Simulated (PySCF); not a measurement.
# SiF₄: electronic excitations at several levels of theory

Aim: compute the electronic excitations of SiF₄ (`F[Si](F)(F)F`) at several levels, and see how far they spread and what each costs.

Computed with PySCF 2.14.0, with density-fitted response routines of our own, on a single molecule in the gas phase. Atoms are numbered from 0 throughout.

## 1. Starting geometry

5 atoms, charge 0, multiplicity 1; geometry from: GFN2-xTB. The atoms were then displaced at random by about 0.01 Å, so the start is not that level's minimum.

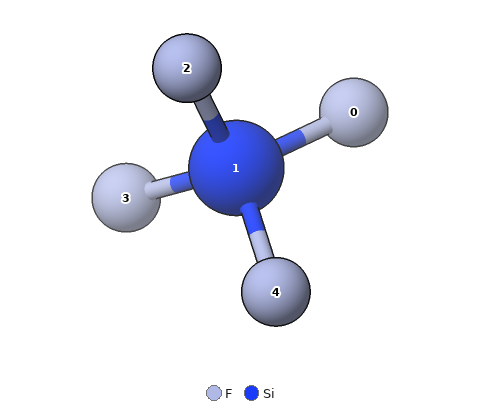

The starting geometry (fluorine light blue, silicon blue), atoms numbered.

## 2. Geometry optimisation at PBE0-D3(BJ)/def2-SVP

What the job is given:

```
{"job": {"xc": "PBE0", "basis": "def2-SVP", "d3": "d3bj", "grid": 1, "shake": 0.01, "kind": "geom"}, "charge": 0, "multiplicity": 1}
F     -1.234910    -0.053180    -0.932600
Si    -0.003890    -0.003890    -0.005640
F      1.269990    -0.259880    -0.863970
F      0.140160     1.403050     0.686350
F     -0.137790    -1.120060     1.077970
```

Command:

```bash
> OMP_NUM_THREADS=1 python probes_run.py task.json out
```

One launch serves the whole session: the jobs run in the order shown.

What it wrote:

```text
step   0  E = -688.20164458  max force = 0.033930
step   1  E = -688.20480567  max force = 0.004297
step   2  E = -688.20486908  max force = 0.001413
step   3  E = -688.20489146  max force = 0.000328
step   4  E = -688.20492081  max force = 0.001578
step   5  E = -688.20499679  max force = 0.004415
step   6  E = -688.20503962  max force = 0.003207
step   7  E = -688.20510762  max force = 0.000627
step   8  E = -688.20512320  max force = 0.001413
step   9  E = -688.20513536  max force = 0.000558
step  10  E = -688.20514680  max force = 0.000141
optimisation converged
```

It took 14 s on 1 thread of Arm Neoverse V2, shared host; peak memory 0.32 GiB.

Along the way:

```
step  energy from step 0 (eV)  largest force component (eV/Å)
   0                   0.0000                          1.7448
   1                  -0.0860                          0.2210
   2                  -0.0877                          0.0727
   3                  -0.0884                          0.0169
   4                  -0.0892                          0.0811
   5                  -0.0912                          0.2270
   6                  -0.0924                          0.1649
   7                  -0.0942                          0.0322
   8                  -0.0947                          0.0727
   9                  -0.0950                          0.0287
  10                  -0.0953                          0.0073
```

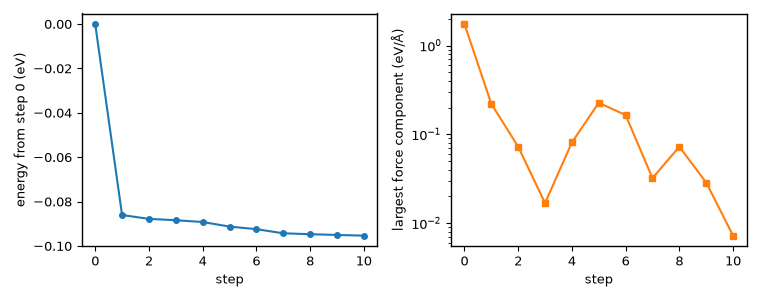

Energy and largest force along the relaxation.

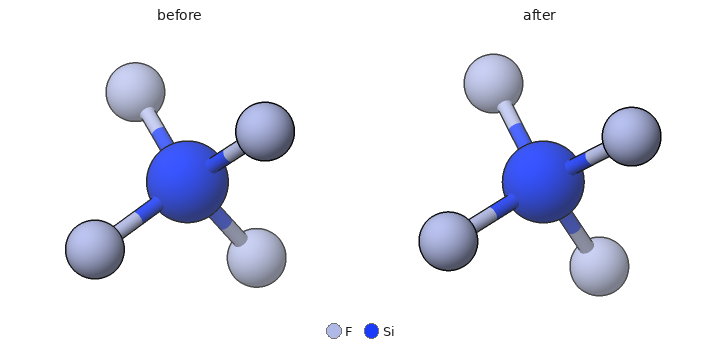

Before and after, at one scale.

Distances of close pairs at the start and the end, largest changes first:

```
  bond  before (Å)  after (Å)  change (Å)
F0–Si1       1.542      1.586      +0.044
Si1–F2       1.557      1.586      +0.029
Si1–F4       1.561      1.586      +0.025
Si1–F3       1.575      1.586      +0.012
```

The final coordinates are the input of the step that follows.

```
                         at the end point                value
  point group (found at 0.08 Å tolerance)                   Td
rotational constants (GHz, main isotopes)  3.971, 3.968, 3.956
                        dipole moment (D)                 0.01
```

## 3. Ultraviolet spectrum: wB97X-D/def2-SVPD

What the job is given:

```
{"job": {"kind": "uv", "xc": "wB97X-D", "basis": "def2-SVPD", "ip": true}, "charge": 0, "multiplicity": 1}
F     -1.292355     0.078328    -0.909073
Si     0.002077     0.027383     0.005938
F      1.249322    -0.430203    -0.860640
F      0.279121     1.467820     0.609970
F     -0.229731    -1.009551     1.183407
```

Method: TDDFT wB97X-D/def2-SVPD, vertical, gas phase, core orbitals frozen in the response.

What it wrote:

```text
coarse grid: 5968 points
cycle   1  E = -688.4080265175  dE =  4.263e-01  |g| = 8.596e-01  |ddm| = 3.062e+00
cycle   2  E = -688.4088963913  dE = -8.699e-04  |g| = 9.213e-01  |ddm| = 2.476e+00
cycle   3  E = -688.5371631719  dE = -1.283e-01  |g| = 4.741e-02  |ddm| = 8.147e-01
cycle   4  E = -688.5375023142  dE = -3.391e-04  |g| = 5.780e-03  |ddm| = 4.817e-02
cycle   5  E = -688.5375169912  dE = -1.468e-05  |g| = 6.712e-04  |ddm| = 4.204e-02
cycle   6  E = -688.5375171455  dE = -1.544e-07  |g| = 1.494e-04  |ddm| = 3.693e-03
final grid: 58344 points
cycle   7  E = -688.6207709653  dE = -6.351e-05  |g| = 9.585e-03  |ddm| = 1.077e-01
cycle   8  E = -688.6207701650  dE =  8.003e-07  |g| = 1.074e-02  |ddm| = 2.017e-02
cycle   9  E = -688.6207868068  dE = -1.664e-05  |g| = 3.829e-04  |ddm| = 7.034e-03
cycle  10  E = -688.6207868336  dE = -2.679e-08  |g| = 1.151e-04  |ddm| = 1.262e-03
cycle  11  E = -688.6207868359  dE = -2.260e-09  |g| = 1.690e-05  |ddm| = 3.858e-04
cycle  12  E = -688.6207868359  dE = -3.502e-11  |g| = 9.938e-06  |ddm| = 1.750e-05
converged SCF energy = -688.6207868359

Static polarisability (au): isotropic 22.845, principal 22.822 22.852 22.861

Singlet excitations
state   eV       nm        f      main configurations
  1  11.1698    111.0   0.00000   H->L 0.84
  2  11.1719    111.0   0.00000   H-1->L 0.85
  3  11.1726    111.0   0.00000   H-2->L 0.90
  4  12.2694    101.1   0.00162   H-6->L 0.83
  5  12.2742    101.0   0.00718   H-7->L 0.81
  6  12.2809    101.0   0.22495   H-3->L 0.90
  7  12.2839    100.9   0.21962   H-4->L 0.87
  8  12.2858    100.9   0.22602   H-5->L 0.90
  9  13.5118     91.8   0.00000   H-2->L+3 0.15, H-1->L+1 0.14, H->L+1 0.13
 10  13.6553     90.8   0.00012   H-1->L+1 0.46, H->L+2 0.18

Triplet excitations (Tamm-Dancoff, eV): 10.8542 10.8559 10.8564 11.6682
```

Run time: 24 s. Hardware: 1 thread of Arm Neoverse V2, shared host; peak memory 0.51 GiB.

Frontier orbitals and where they lie:

```
orbital      eV                      atoms
 HOMO−3  -15.88  F3 24 %, F2 24 %, F0 22 %
 HOMO−2  -14.97  F3 31 %, F0 30 %, F4 20 %
 HOMO−1  -14.97  F3 36 %, F2 34 %, F4 18 %
   HOMO  -14.97  F4 37 %, F0 32 %, F2 22 %
   LUMO    1.26   Si1 64 %, F3 9 %, F2 9 %
 LUMO+1    3.73  F4 24 %, F0 23 %, F2 21 %
 LUMO+2    3.74  F2 25 %, F0 22 %, F3 20 %
```

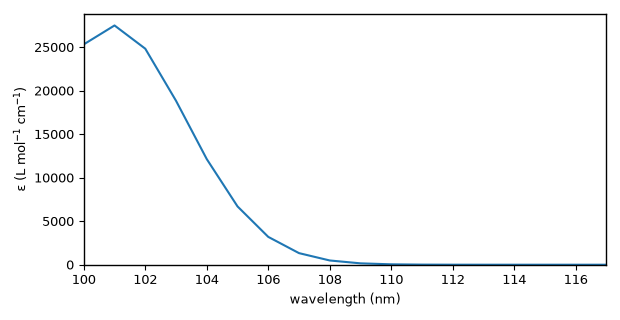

Absorption spectrum: each of the 10 states is a Gaussian band of 0.4 eV half-width at 1/e. Beyond the last state computed it falls off for lack of states.

Ground-state properties from the same run:

```
           property  computed
  dipole moment (D)      0.01
polarisability (Å³)      3.39
 HOMO–LUMO gap (eV)     16.23
      −ε(HOMO) (eV)     14.97
```

## 4. Ultraviolet spectrum: LC-wPBE/def2-SVPD

What the job is given:

```
{"job": {"kind": "uv", "xc": "LC-wPBE", "basis": "def2-SVPD", "ip": true}, "charge": 0, "multiplicity": 1}
F     -1.292355     0.078328    -0.909073
Si     0.002077     0.027383     0.005938
F      1.249322    -0.430203    -0.860640
F      0.279121     1.467820     0.609970
F     -0.229731    -1.009551     1.183407
```

Method: TDDFT LC-wPBE/def2-SVPD, vertical, gas phase, core orbitals frozen in the response.

What it wrote:

```text
coarse grid: 5968 points
cycle   1  E = -688.1916299325  dE =  4.118e-01  |g| = 8.529e-01  |ddm| = 2.882e+00
cycle   2  E = -688.2176630747  dE = -2.603e-02  |g| = 8.392e-01  |ddm| = 2.362e+00
cycle   3  E = -688.3223592334  dE = -1.047e-01  |g| = 5.440e-02  |ddm| = 7.455e-01
cycle   4  E = -688.3228382567  dE = -4.790e-04  |g| = 7.746e-03  |ddm| = 5.622e-02
cycle   5  E = -688.3228673943  dE = -2.914e-05  |g| = 7.792e-04  |ddm| = 3.987e-02
cycle   6  E = -688.3228677478  dE = -3.535e-07  |g| = 1.506e-04  |ddm| = 4.901e-03
final grid: 58344 points
cycle   7  E = -688.4388416336  dE = -2.486e-05  |g| = 1.164e-02  |ddm| = 5.397e-02
cycle   8  E = -688.4388427478  dE = -1.114e-06  |g| = 1.181e-02  |ddm| = 1.359e-02
cycle   9  E = -688.4388622941  dE = -1.955e-05  |g| = 2.736e-04  |ddm| = 7.235e-03
cycle  10  E = -688.4388623086  dE = -1.454e-08  |g| = 7.061e-05  |ddm| = 1.065e-03
cycle  11  E = -688.4388623100  dE = -1.384e-09  |g| = 1.178e-05  |ddm| = 1.035e-04
cycle  12  E = -688.4388623100  dE = -2.933e-11  |g| = 7.851e-06  |ddm| = 1.611e-05
converged SCF energy = -688.4388623100

Static polarisability (au): isotropic 23.033, principal 23.009 23.040 23.049

Singlet excitations
state   eV       nm        f      main configurations
  1  11.3114    109.6   0.00000   H->L 0.57, H-1->L 0.16, H-2->L 0.09
  2  11.3131    109.6   0.00000   H-1->L 0.62, H->L 0.20
  3  11.3137    109.6   0.00000   H-2->L 0.73, H-2->L+7 0.09
  4  12.4029    100.0   0.00009   H-6->L 0.72, H-6->L+7 0.09
  5  12.4064     99.9   0.00023   H-7->L 0.72, H-7->L+7 0.09
  6  12.4622     99.5   0.25826   H-3->L 0.81
  7  12.4647     99.5   0.25871   H-4->L 0.81
  8  12.4668     99.5   0.25932   H-5->L 0.81
  9  13.5980     91.2   0.00000   H-1->L+2 0.14, H-2->L+3 0.14, H->L+1 0.10
 10  13.7628     90.1   0.00009   H-10->L 0.38, H-1->L+1 0.11, H-9->L 0.09

Triplet excitations (Tamm-Dancoff, eV): 10.8962 10.8981 10.8987 11.6888
Vertical ionisation energy (delta-SCF) = 16.2307 eV
```

It took 30 s on 1 thread of Arm Neoverse V2, shared host; peak memory 0.49 GiB.

Key values: HOMO -15.82 eV, LUMO 1.39 eV; lowest singlet 11.31 eV.

## 5. Excited states and response: PBE0/6-31G*

What the job is given:

```
{"job": {"kind": "uv", "xc": "PBE0", "basis": "6-31G*"}, "charge": 0, "multiplicity": 1}
F     -1.292355     0.078328    -0.909073
Si     0.002077     0.027383     0.005938
F      1.249322    -0.430203    -0.860640
F      0.279121     1.467820     0.609970
F     -0.229731    -1.009551     1.183407
```

Method: TDDFT PBE0/6-31G*, vertical, gas phase, core orbitals frozen in the response.

What it wrote:

```text
coarse grid: 5968 points
cycle   1  E = -688.4283102927  dE =  5.454e-01  |g| = 9.686e-01  |ddm| = 2.236e+00
cycle   2  E = -688.3039183994  dE =  1.244e-01  |g| = 1.330e+00  |ddm| = 1.387e+00
cycle   3  E = -688.5825455594  dE = -2.786e-01  |g| = 1.376e-02  |ddm| = 7.923e-01
cycle   4  E = -688.5825737585  dE = -2.820e-05  |g| = 3.355e-03  |ddm| = 9.573e-03
cycle   5  E = -688.5825758732  dE = -2.115e-06  |g| = 3.832e-04  |ddm| = 3.034e-03
final grid: 58344 points
cycle   6  E = -688.5896279407  dE = -1.104e-05  |g| = 2.090e-03  |ddm| = 7.583e-03
cycle   7  E = -688.5896275059  dE =  4.348e-07  |g| = 2.739e-03  |ddm| = 2.668e-03
cycle   8  E = -688.5896286576  dE = -1.152e-06  |g| = 6.634e-05  |ddm| = 1.496e-03
cycle   9  E = -688.5896286578  dE = -1.617e-10  |g| = 6.177e-05  |ddm| = 6.864e-05
cycle  10  E = -688.5896286584  dE = -5.691e-10  |g| = 1.338e-05  |ddm| = 3.893e-05
converged SCF energy = -688.5896286584

Static polarisability (au): isotropic 16.841, principal 16.813 16.849 16.860

Singlet excitations
state   eV       nm        f      main configurations
  1  10.8979    113.8   0.00000   H->L 0.91
  2  10.9001    113.7   0.00000   H-1->L 0.89
  3  10.9007    113.7   0.00000   H-2->L 0.94
  4  11.9832    103.5   0.00001   H-6->L 0.95
  5  11.9888    103.4   0.00002   H-7->L 0.94
  6  12.1351    102.2   0.17474   H-3->L 0.96
  7  12.1378    102.1   0.17498   H-4->L 0.96
  8  12.1405    102.1   0.17528   H-5->L 0.96
  9  13.2432     93.6   0.00000   H-2->L+3 0.23, H-1->L+2 0.21, H->L+1 0.20
 10  13.3576     92.8   0.00007   H-1->L+1 0.48, H->L+2 0.39

Triplet excitations (Tamm-Dancoff, eV): 10.4929 10.4951 10.4958 11.3236
```

Wall time 3.6 s (1 thread of Arm Neoverse V2, shared host); peak memory 0.38 GiB.

This run: HOMO -12.32 eV, LUMO 0.50 eV; lowest singlet 10.90 eV.

## 6. TDDFT and polarisability: PBE0/def2-SVP

What the job is given:

```
{"job": {"kind": "uv", "xc": "PBE0", "basis": "def2-SVP"}, "charge": 0, "multiplicity": 1}
F     -1.292355     0.078328    -0.909073
Si     0.002077     0.027383     0.005938
F      1.249322    -0.430203    -0.860640
F      0.279121     1.467820     0.609970
F     -0.229731    -1.009551     1.183407
```

Level: TDDFT PBE0/def2-SVP, vertical, gas phase, core orbitals frozen in the response.

What it wrote:

```text
coarse grid: 5968 points
cycle   1  E = -687.9662730762  dE =  5.170e-01  |g| = 9.534e-01  |ddm| = 2.479e+00
cycle   2  E = -687.8453227677  dE =  1.210e-01  |g| = 1.308e+00  |ddm| = 1.531e+00
cycle   3  E = -688.1196523604  dE = -2.743e-01  |g| = 2.060e-02  |ddm| = 8.701e-01
cycle   4  E = -688.1197080230  dE = -5.566e-05  |g| = 4.267e-03  |ddm| = 1.654e-02
cycle   5  E = -688.1197110351  dE = -3.012e-06  |g| = 3.441e-04  |ddm| = 4.389e-03
final grid: 58344 points
cycle   6  E = -688.2029323377  dE = -1.133e-05  |g| = 1.131e-03  |ddm| = 5.819e-03
cycle   7  E = -688.2029322441  dE =  9.360e-08  |g| = 1.404e-03  |ddm| = 1.571e-03
cycle   8  E = -688.2029325531  dE = -3.090e-07  |g| = 7.547e-05  |ddm| = 8.584e-04
cycle   9  E = -688.2029325537  dE = -5.971e-10  |g| = 4.190e-05  |ddm| = 6.139e-05
cycle  10  E = -688.2029325539  dE = -2.501e-10  |g| = 1.326e-05  |ddm| = 3.017e-05
converged SCF energy = -688.2029325539

Static polarisability (au): isotropic 15.819, principal 15.790 15.829 15.839

Singlet excitations
state   eV       nm        f      main configurations
  1  11.0716    112.0   0.00000   H->L 0.90
  2  11.0736    112.0   0.00000   H-1->L 0.86
  3  11.0742    112.0   0.00000   H-2->L 0.91
  4  12.1914    101.7   0.00002   H-6->L 0.95
  5  12.1969    101.7   0.00007   H-7->L 0.95
  6  12.2809    101.0   0.16675   H-3->L 0.96
  7  12.2839    100.9   0.16704   H-4->L 0.96
  8  12.2866    100.9   0.16734   H-5->L 0.96
  9  13.5135     91.7   0.00000   H-2->L+3 0.23, H-1->L+2 0.22, H->L+1 0.20
 10  13.6420     90.9   0.00032   H-1->L+1 0.50, H->L+2 0.36

Triplet excitations (Tamm-Dancoff, eV): 10.6628 10.6648 10.6655 11.4702
```

Wall time 3.5 s (1 thread of Arm Neoverse V2, shared host); peak memory 0.38 GiB.

Key values: HOMO -12.54 eV, LUMO 0.43 eV; lowest singlet 11.07 eV.

## 7. TDDFT and polarisability: PBE0/def2-TZVP

What the job is given:

```
{"job": {"kind": "uv", "xc": "PBE0", "basis": "def2-TZVP"}, "charge": 0, "multiplicity": 1}
F     -1.292355     0.078328    -0.909073
Si     0.002077     0.027383     0.005938
F      1.249322    -0.430203    -0.860640
F      0.279121     1.467820     0.609970
F     -0.229731    -1.009551     1.183407
```

With the program's defaults for keys left out, this is: TDDFT PBE0/def2-TZVP, vertical, gas phase, core orbitals frozen in the response.

What it wrote:

```text
coarse grid: 5968 points
cycle   1  E = -688.6870022830  dE =  5.049e-01  |g| = 9.501e-01  |ddm| = 2.213e+00
cycle   2  E = -688.5484771916  dE =  1.385e-01  |g| = 1.399e+00  |ddm| = 1.056e+00
cycle   3  E = -688.8213134946  dE = -2.728e-01  |g| = 2.124e-02  |ddm| = 6.081e-01
cycle   4  E = -688.8213602570  dE = -4.676e-05  |g| = 8.007e-03  |ddm| = 1.869e-02
cycle   5  E = -688.8213678349  dE = -7.578e-06  |g| = 5.110e-04  |ddm| = 4.898e-03
final grid: 58344 points
cycle   6  E = -688.8348056631  dE = -4.619e-05  |g| = 2.878e-03  |ddm| = 1.172e-02
cycle   7  E = -688.8348048812  dE =  7.819e-07  |g| = 3.645e-03  |ddm| = 2.414e-03
cycle   8  E = -688.8348066518  dE = -1.771e-06  |g| = 2.510e-04  |ddm| = 1.504e-03
cycle   9  E = -688.8348066589  dE = -7.136e-09  |g| = 1.037e-04  |ddm| = 1.143e-04
cycle  10  E = -688.8348066603  dE = -1.382e-09  |g| = 2.713e-05  |ddm| = 4.787e-05
cycle  11  E = -688.8348066604  dE = -9.777e-11  |g| = 1.904e-06  |ddm| = 1.013e-05
converged SCF energy = -688.8348066604

Static polarisability (au): isotropic 20.451, principal 20.425 20.459 20.469

Singlet excitations
state   eV       nm        f      main configurations
  1  11.0842    111.9   0.00000   H->L 0.93
  2  11.0865    111.8   0.00000   H-1->L 0.83, H-2->L 0.11
  3  11.0870    111.8   0.00000   H-2->L 0.84, H-1->L 0.13
  4  12.2106    101.5   0.00005   H-6->L 0.93
  5  12.2158    101.5   0.00017   H-7->L 0.92
  6  12.2721    101.0   0.18424   H-3->L 0.96
  7  12.2750    101.0   0.18436   H-4->L 0.96
  8  12.2772    101.0   0.18474   H-5->L 0.96
  9  13.1240     94.5   0.00000   H-1->L+2 0.22, H-2->L+3 0.21, H->L+1 0.17
 10  13.2321     93.7   0.00002   H-1->L+1 0.44, H->L+2 0.38

Triplet excitations (Tamm-Dancoff, eV): 10.6921 10.6946 10.6952 11.4983
```

It took 11 s on 1 thread of Arm Neoverse V2, shared host; peak memory 0.65 GiB.

In short: HOMO -12.76 eV, LUMO 0.21 eV; lowest singlet 11.08 eV.

## 8. Ultraviolet spectrum: PBE0/aug-cc-pVDZ

What the job is given:

```
{"job": {"kind": "uv", "xc": "PBE0", "basis": "aug-cc-pVDZ"}, "charge": 0, "multiplicity": 1}
F     -1.292355     0.078328    -0.909073
Si     0.002077     0.027383     0.005938
F      1.249322    -0.430203    -0.860640
F      0.279121     1.467820     0.609970
F     -0.229731    -1.009551     1.183407
```

Level: TDDFT PBE0/aug-cc-pVDZ, vertical, gas phase, core orbitals frozen in the response.

What it wrote:

```text
coarse grid: 5968 points
cycle   1  E = -688.5281577006  dE =  5.581e-01  |g| = 8.584e-01  |ddm| = 3.973e+00
cycle   2  E = -688.4210323920  dE =  1.071e-01  |g| = 1.211e+00  |ddm| = 2.823e+00
cycle   3  E = -688.6515620993  dE = -2.305e-01  |g| = 2.988e-02  |ddm| = 1.512e+00
cycle   4  E = -688.6517032356  dE = -1.411e-04  |g| = 5.673e-03  |ddm| = 7.585e-02
cycle   5  E = -688.6517089424  dE = -5.707e-06  |g| = 3.054e-04  |ddm| = 1.156e-02
final grid: 58344 points
cycle   6  E = -688.6547460120  dE = -1.546e-05  |g| = 1.201e-03  |ddm| = 2.721e-02
cycle   7  E = -688.6547459271  dE =  8.490e-08  |g| = 1.473e-03  |ddm| = 3.023e-03
cycle   8  E = -688.6547462564  dE = -3.293e-07  |g| = 1.217e-04  |ddm| = 1.754e-03
cycle   9  E = -688.6547462582  dE = -1.786e-09  |g| = 5.868e-05  |ddm| = 1.797e-04
cycle  10  E = -688.6547462587  dE = -4.798e-10  |g| = 2.115e-05  |ddm| = 8.291e-05
converged SCF energy = -688.6547462587

Static polarisability (au): isotropic 22.776, principal 22.751 22.783 22.792

Singlet excitations
state   eV       nm        f      main configurations
  1  10.5162    117.9   0.00000   H->L 0.95
  2  10.5187    117.9   0.00000   H-1->L 0.90
  3  10.5192    117.9   0.00000   H-2->L 0.91
  4  11.5936    106.9   0.18357   H-3->L 0.96
  5  11.5958    106.9   0.18351   H-4->L 0.96
  6  11.5978    106.9   0.18411   H-5->L 0.96
  7  11.6153    106.7   0.00021   H-6->L 0.91
  8  11.6207    106.7   0.00038   H-7->L 0.91
  9  12.3957    100.0   0.00000   H-2->L+3 0.21, H-1->L+2 0.20, H->L+1 0.17
 10  12.4388     99.7   0.00000   H-1->L+1 0.42, H->L+2 0.35, H->L+3 0.10

Triplet excitations (Tamm-Dancoff, eV): 10.1959 10.1982 10.1988 10.9810
```

Wall time 7.7 s (1 thread of Arm Neoverse V2, shared host); peak memory 0.51 GiB.

Key values: HOMO -12.84 eV, LUMO -0.70 eV; lowest singlet 10.52 eV.

## 9. Ultraviolet spectrum: PBE0/aug-cc-pVTZ

What the job is given:

```
{"job": {"kind": "uv", "xc": "PBE0", "basis": "aug-cc-pVTZ"}, "charge": 0, "multiplicity": 1}
F     -1.292355     0.078328    -0.909073
Si     0.002077     0.027383     0.005938
F      1.249322    -0.430203    -0.860640
F      0.279121     1.467820     0.609970
F     -0.229731    -1.009551     1.183407
```

Method: TDDFT PBE0/aug-cc-pVTZ, vertical, gas phase, core orbitals frozen in the response.

What it wrote:

```text
coarse grid: 5968 points
cycle   1  E = -688.6694599069  dE =  5.192e-01  |g| = 9.519e-01  |ddm| = 3.562e+00
cycle   2  E = -688.5342670947  dE =  1.352e-01  |g| = 1.399e+00  |ddm| = 2.146e+00
cycle   3  E = -688.8036957357  dE = -2.694e-01  |g| = 2.480e-02  |ddm| = 1.235e+00
cycle   4  E = -688.8037674496  dE = -7.171e-05  |g| = 8.405e-03  |ddm| = 3.363e-02
cycle   5  E = -688.8037765288  dE = -9.079e-06  |g| = 6.072e-04  |ddm| = 9.617e-03
final grid: 58344 points
cycle   6  E = -688.8105005916  dE = -4.934e-05  |g| = 1.879e-03  |ddm| = 4.708e-02
cycle   7  E = -688.8105003857  dE =  2.059e-07  |g| = 2.127e-03  |ddm| = 3.748e-03
cycle   8  E = -688.8105009726  dE = -5.868e-07  |g| = 3.757e-04  |ddm| = 2.215e-03
cycle   9  E = -688.8105009914  dE = -1.882e-08  |g| = 6.313e-05  |ddm| = 3.686e-04
cycle  10  E = -688.8105009918  dE = -3.879e-10  |g| = 3.216e-05  |ddm| = 7.746e-05
cycle  11  E = -688.8105009919  dE = -1.401e-10  |g| = 2.092e-06  |ddm| = 2.973e-05
converged SCF energy = -688.8105009919

Static polarisability (au): isotropic 23.145, principal 23.121 23.152 23.161

Singlet excitations
state   eV       nm        f      main configurations
  1  10.6090    116.9   0.00000   H->L 0.95
  2  10.6116    116.8   0.00000   H-1->L 0.88
  3  10.6120    116.8   0.00000   H-2->L 0.90
  4  11.6969    106.0   0.18389   H-3->L 0.96
  5  11.6992    106.0   0.18386   H-4->L 0.96
  6  11.7010    106.0   0.18437   H-5->L 0.96
  7  11.7197    105.8   0.00013   H-6->L 0.89
  8  11.7251    105.7   0.00029   H-7->L 0.89
  9  12.3852    100.1   0.00000   H-1->L+1 0.17, H->L+1 0.17, H-2->L+2 0.16
 10  12.4231     99.8   0.00000   H-1->L+1 0.40, H->L+2 0.33, H->L+3 0.11

Triplet excitations (Tamm-Dancoff, eV): 10.3122 10.3149 10.3153 11.1193
```

It took 20 s on 1 thread of Arm Neoverse V2, shared host; peak memory 0.78 GiB.

Key values: HOMO -12.82 eV, LUMO -0.61 eV; lowest singlet 10.61 eV.

[end of part 1 of 2]
